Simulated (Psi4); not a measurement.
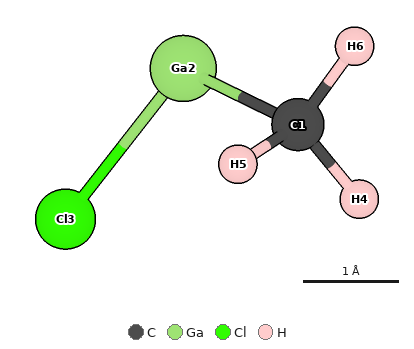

The structure (ball-and-stick view, seen at a tilt; atoms are numbered from 1 in the order of the input). Sticks mark near contacts. Bond lengths as drawn: Cl–Ga 2.18 Å, C–Ga 2.00 Å and C–H 1.09 Å.

Run report: CH₃ClGa, single-point calculation

CH₃ClGa, multiplicity 2, SMILES [CH3][Ga][Cl], computed with B3LYP/def2-SVPD, UKS (Psi4 1.11).

The geometry comes from this level: PBE0-D4/def2-TZVP.

**Input (ch3clga.py)**
```python
import psi4

psi4.set_memory('1600 MB')
psi4.set_num_threads(1)
psi4.set_output_file('run.log', False)

m = psi4.geometry("""
0 2
C     -0.431500     0.474800    -0.328300
Ga     0.371800    -0.376700     1.294500
Cl     1.780700    -1.989900     0.868900
H     -0.944300    -0.310800    -0.887300
H      0.391000     0.868200    -0.929500
H     -1.125500     1.270500    -0.064400
units angstrom
symmetry c1
""")

psi4.set_options({
    'basis': 'def2-SVPD',
    'reference': 'uks',
    'scf_type': 'df',
})

e_tot = psi4.energy("b3lyp", molecule=m)
print(f'b3lyp energy: {e_tot:.10f} Eh')
```

Run on 1 thread of Intel Xeon (Sapphire Rapids), 16 GiB of memory available, shared host.

Launch command:
```bash
python ch3clga.py
```

**Output**
```
h
    h
    h

    -----------------------------------------------------------------------

    Memory:     1.5 GiB
    Threads:    1
                ecpint, einsums, f̶o̶r̶t̶e̶, gauxc, gcp, g̶d̶m̶a̶, geometric, g̶p̶u̶_̶d̶f̶c̶c̶,
                i̶n̶t̶e̶g̶r̶a̶t̶o̶r̶x̶x̶, i̶p̶i̶, libefp, m̶d̶i̶, m̶p̶2̶d̶, m̶r̶c̶c̶, ooo,
                o̶p̶e̶n̶f̶e̶r̶m̶i̶o̶n̶p̶s̶i̶4̶, pcmsolver, p̶s̶i̶4̶f̶o̶c̶k̶c̶i̶, p̶s̶i̶x̶a̶s̶,
                p̶y̶e̶i̶n̶s̶u̶m̶s̶, r̶e̶s̶p̶, s̶i̶m̶i̶n̶t̶, s̶n̶s̶m̶p̶2̶,
                v̶2̶r̶d̶m̶_̶c̶a̶s̶s̶c̶f̶

   => Loading Basis Set <=

    Name: DEF2-SVPD
    Role: ORBITAL
    Keyword: BASIS

         ---------------------------------------------------------
                                   SCF
                              UKS Reference
                        1 Threads,   1525 MiB Core
         ---------------------------------------------------------

  ==> Geometry <==

    Molecular point group: c1
    Full point group: C1

    Geometry (in Angstrom), charge = 0, multiplicity = 2:

       Center              X                  Y                   Z               Mass
    ------------   -----------------  -----------------  -----------------  -----------------
         C           -1.112857698570     1.214881847784    -1.285036280385    12.000000000000
         GA          -0.309557698570     0.363381847784     0.337763719615    68.925573500000
         CL           1.099342301430    -1.249818152216    -0.087836280385    34.968852682000
         H           -1.625657698570     0.429281847784    -1.844036280385     1.007825032230
         H           -0.290357698570     1.608281847784    -1.886236280385     1.007825032230
         H           -1.806857698570     2.010581847784    -1.021136280385     1.007825032230

  Running in c1 symmetry.

  Rotational constants: A =      0.47865  B =      0.10506  C =      0.08758 [cm^-1]
  Rotational constants: A =  14349.67548  B =   3149.51473  C =   2625.59571 [MHz]
  Nuclear repulsion =  227.948962304869212

  Charge       = 0
  Multiplicity = 2
  Electrons    = 57
  Nalpha       = 29
  Nbeta        = 28

  ==> Algorithm <==

  SCF Algorithm Type is DF.
  DIIS enabled.
  MOM disabled.
  Fractional occupation disabled.
  Guess Type is SAD.
  Energy threshold   = 1.00e-06
  Density threshold  = 1.00e-06
  Integral threshold = 1.00e-12

  ==> Primary Basis <==

  Basis Set: DEF2-SVPD
    Blend: DEF2-SVPD
    Number of shells: 45
    Number of basis functions: 109
    Number of Cartesian functions: 117
    Spherical Harmonics?: true
    Max angular momentum: 2

  ==> DFT Potential <==

   => LibXC <=

    Version 7.1.2

   => Composite Functional: B3LYP <=

    B3LYP Hyb-GGA Exchange-Correlation Functional

    Deriv               =              1
    GGA                 =           TRUE
    Meta                =          FALSE

    Exchange Hybrid     =           TRUE
    MP2 Hybrid          =          FALSE

   => Exchange Functionals <=

    0.0800   Slater exchange
    0.7200         Becke 88

   => Exact (HF) Exchange <=

    0.2000               HF

   => Correlation Functionals <=

    0.1900   Vosko, Wilk & Nusair (VWN5_RPA)
    0.8100   Lee, Yang & Parr

   => LibXC Density Thresholds  <==

    XC_HYB_GGA_XC_B3LYP:  1.00E-15

   => Molecular Quadrature <=

    Radial Scheme          =       TREUTLER
    Pruning Scheme         =           NONE
    Nuclear Scheme         =       TREUTLER

    Blocking Scheme        =         OCTREE
    BS radius alpha        =              1
    Pruning alpha          =              1
    Radial Points          =             75
    Spherical Points       =            302
    Total Points           =         131117
    Total Blocks           =           1043
    Max Points             =            256
    Max Functions          =            107
    Weights Tolerance      =       1.00E-15

   => Loading Basis Set <=

    Name: (DEF2-SVPD AUX)
    Role: JKFIT
    Keyword: DF_BASIS_SCF

  ==> Integral Setup <==

  DFHelper Memory: AOs need 0.051 GiB; user supplied 0.780 GiB.
  SCF_SUBTYPE=INCORE selected. In-core MEM_DF algorithm will be used.
  Using in-core AOs.

  ==> MemDFJK: Density-Fitted J/K Matrices <==

    J tasked:                   Yes
    K tasked:                   Yes
    wK tasked:                   No
    Memory [MiB]:               798
    Algorithm:                 Core
    Schwarz Cutoff:           1E-12
    Mask sparsity (%):       1.1279
    Fitting Condition:        1E-10

   => Auxiliary Basis Set <=

  Basis Set: (DEF2-SVPD AUX)
    Blend: DEF2-UNIVERSAL-JKFIT
    Number of shells: 141
    Number of basis functions: 523
    Number of Cartesian functions: 675
    Spherical Harmonics?: true
    Max angular momentum: 5

  Cached 100.0% of DFT collocation blocks in 0.338 [GiB].

  Minimum eigenvalue in the overlap matrix is 5.8371683208E-04.
  Reciprocal condition number of the overlap matrix is 7.4346778517E-05.
    Using symmetric orthogonalization.

  ==> Pre-Iterations <==

  SCF Guess: Superposition of Atomic Densities via on-the-fly atomic UHF (no occupation information).

   -------------------------
    Irrep   Nso     Nmo
   -------------------------
     A        109     109
   -------------------------
    Total     109     109
   -------------------------

  ==> Iterations <==

                           Total Energy        Delta E     RMS |[F,P]|

   @DF-UKS iter SAD: -2420.93909501758208   -2.42094e+03   0.00000e+00
   @DF-UKS iter   1: -2422.59316195384235   -1.65407e+00   2.42301e-02 DIIS/ADIIS
   @DF-UKS iter   2: -2363.21239025970044    5.93808e+01   6.73666e-02 DIIS/ADIIS
   @DF-UKS iter   3: -2424.23843726292034   -6.10260e+01   1.12479e-02 DIIS/ADIIS
   @DF-UKS iter   4: -2424.55811201684401   -3.19675e-01   3.55544e-03 DIIS/ADIIS
   @DF-UKS iter   5: -2424.64088623621001   -8.27742e-02   9.81410e-04 DIIS/ADIIS
   @DF-UKS iter   6: -2424.64746978007179   -6.58354e-03   3.35274e-04 DIIS/ADIIS
   @DF-UKS iter   7: -2424.64792476531193   -4.54985e-04   6.40139e-05 DIIS
   @DF-UKS iter   8: -2424.64795421099871   -2.94457e-05   2.02950e-05 DIIS
   @DF-UKS iter   9: -2424.64795789776417   -3.68677e-06   8.08416e-06 DIIS
   @DF-UKS iter  10: -2424.64795856144246   -6.63678e-07   1.76526e-06 DIIS
   @DF-UKS iter  11: -2424.64795859218020   -3.07377e-08   3.50259e-07 DIIS
  Energy and wave function converged.

  ==> Post-Iterations <==

   Electrons on quadrature grid:
      Nalpha   =   28.9999961358 ; deviation = -3.864e-06
      Nbeta    =   27.9999965411 ; deviation = -3.459e-06
      Ntotal   =   56.9999926768 ; deviation = -7.323e-06

   @Spin Contamination Metric:   3.250853660E-03
   @S^2 Expected:                7.500000000E-01
   @S^2 Observed:                7.532508537E-01
   @S   Expected:                5.000000000E-01
   @S   Observed:                5.000000000E-01

    Orbital Energies [Eh]
    ---------------------

    Alpha Occupied:

       1A   -372.548083     2A   -101.490886     3A    -45.929932
       4A    -40.695654     5A    -40.694000     6A    -40.693001
       7A    -10.200428     8A     -9.442908     9A     -7.208893
      10A     -7.204169    11A     -7.203671    12A     -5.518868
      13A     -3.807257    14A     -3.802450    15A     -3.798908
      16A     -0.865464    17A     -0.857727    18A     -0.857090
      19A     -0.854491    20A     -0.852676    21A     -0.788191
      22A     -0.701089    23A     -0.438190    24A     -0.425664
      25A     -0.424491    26A     -0.340608    27A     -0.319875
      28A     -0.316060    29A     -0.213267

    Alpha Virtual:

      30A     -0.067348    31A      0.002997    32A      0.012661
      33A      0.030862    34A      0.066769    35A      0.075893
      36A      0.076688    37A      0.084524    38A      0.090386
      39A      0.096971    40A      0.104851    41A      0.113955
      42A      0.130435    43A      0.133777    44A      0.159217
      45A      0.179482    46A      0.185001    47A      0.185301
      48A      0.204557    49A      0.240800    50A      0.257494
      51A      0.272507    52A      0.276493    53A      0.287198
      54A      0.290663    55A      0.303743    56A      0.317480
      57A      0.333606    58A      0.345763    59A      0.353927
      60A      0.365619    61A      0.369532    62A      0.376043
      63A      0.416041    64A      0.421595    65A      0.441609
      66A      0.462047    67A      0.473661    68A      0.496466
      69A      0.552141    70A      0.578593    71A      0.601130
      72A      0.642645    73A      0.643675    74A      0.671817
      75A      0.820240    76A      0.869319    77A      0.870328
      78A      0.894360    79A      0.940647    80A      0.976410
      81A      0.982815    82A      1.009288    83A      1.013029
      84A      1.025333    85A      1.060015    86A      1.065312
      87A      1.089848    88A      1.109546    89A      1.210257
      90A      1.421573    91A      1.527343    92A      1.542946
      93A      1.646007    94A      1.812866    95A      1.824777
      96A      1.855681    97A      1.980351    98A      2.011840
      99A      2.125819   100A      2.138607   101A      2.171479
     102A      2.198928   103A      2.277826   104A      2.341987
     105A      2.488818   106A      2.500915   107A      2.788830
     108A      3.037173   109A      3.040275

    Beta Occupied:

       1A   -372.547008     2A   -101.490036     3A    -45.929236
       4A    -40.695324     5A    -40.693178     6A    -40.691930
       7A    -10.195490     8A     -9.442087     9A     -7.206890
      10A     -7.203701    11A     -7.202599    12A     -5.516878
      13A     -3.805653    14A     -3.800511    15A     -3.797228
      16A     -0.863303    17A     -0.854914    18A     -0.853990
      19A     -0.852291    20A     -0.849549    21A     -0.783173
      22A     -0.691255    23A     -0.428553    24A     -0.422105
      25A     -0.414509    26A     -0.323215    27A     -0.318293
      28A     -0.308987

    Beta Virtual:

      29A     -0.124352    30A     -0.053470    31A      0.007109
      32A      0.020254    33A      0.036315    34A      0.067647
      35A      0.077358    36A      0.081517    37A      0.085859
      38A      0.092687    39A      0.096904    40A      0.105898
      41A      0.119234    42A      0.133768    43A      0.137033
      44A      0.162176    45A      0.186078    46A      0.188578
      47A      0.192004    48A      0.205882    49A      0.242123
      50A      0.258271    51A      0.277022    52A      0.285115
      53A      0.290300    54A      0.294870    55A      0.309829
      56A      0.319406    57A      0.335195    58A      0.346335
      59A      0.356268    60A      0.369282    61A      0.371261
      62A      0.380243    63A      0.418850    64A      0.422889
      65A      0.443343    66A      0.475360    67A      0.477877
      68A      0.509782    69A      0.560024    70A      0.586705
      71A      0.610935    72A      0.648252    73A      0.653494
      74A      0.680697    75A      0.822543    76A      0.872806
      77A      0.874944    78A      0.903362    79A      0.950782
      80A      0.979389    81A      0.986256    82A      1.012558
      83A      1.016734    84A      1.027737    85A      1.065447
      86A      1.066748    87A      1.093780    88A      1.115453
      89A      1.214259    90A      1.425821    91A      1.532134
      92A      1.548203    93A      1.645809    94A      1.824071
      95A      1.826917    96A      1.858054    97A      1.989165
      98A      2.019571    99A      2.133482   100A      2.149447
     101A      2.177547   102A      2.207255   103A      2.287329
     104A      2.352452   105A      2.494724   106A      2.507649
     107A      2.794173   108A      3.043091   109A      3.045506

    Final Occupation by Irrep:
              A
    DOCC [    28 ]
    SOCC [     1 ]
    NA   [    29 ]
    NB   [    28 ]

  @DF-UKS Final Energy: -2424.64795859218020

   => Energetics <=

    Nuclear Repulsion Energy =            227.9489623048692124
    One-Electron Energy =               -3826.0847122932332240
    Two-Electron Energy =                1261.9429968659503629
    DFT Exchange-Correlation Energy =     -88.4552054697665113
    Empirical Dispersion Energy =           0.0000000000000000
    VV10 Nonlocal Energy =                  0.0000000000000000
    Total Energy =                      -2424.6479585921802027

  UHF NO Occupations:
  HONO-2 :   27  A 1.9998336
  HONO-1 :   28  A 1.9987617
  HONO-0 :   29  A 1.0000000
  LUNO+0 :   30  A 0.0012383
  LUNO+1 :   31  A 0.0001664
  LUNO+2 :   32  A 0.0000815
  LUNO+3 :   33  A 0.0000362

Computation Completed

Properties will be evaluated at   0.000000,   0.000000,   0.000000 [a0]

Properties computed using the SCF density matrix

 Multipole Moments:

 ------------------------------------------------------------------------------------
     Multipole            Electronic (a.u.)      Nuclear  (a.u.)        Total (a.u.)
 ------------------------------------------------------------------------------------

 L = 1.  Multiply by 2.5417464519 to convert [e a0] to [Debye]
 Dipole X            :          1.7560610           -2.4707958           -0.7147348
 Dipole Y            :         -1.7532890            2.5612693            0.8079803
 Dipole Z            :          6.5149328           -6.5841233           -0.0691904
 Magnitude           :                                                    1.0809558

 ------------------------------------------------------------------------------------

	total time  =          6 seconds =       0.10 minutes
```

**Standard output**
```
b3lyp energy: -2424.6479585922 Eh
```

**Summary**

| quantity | value |
| --- | --- |
| outcome | converged |
| total energy | −2424.647959 hartree |
| basis functions | 109 |
| ⟨S²⟩ | 0.753 |
| dipole moment | 2.75 D |
| wall time | 7.5 s |
| peak memory | 0.61 GiB |
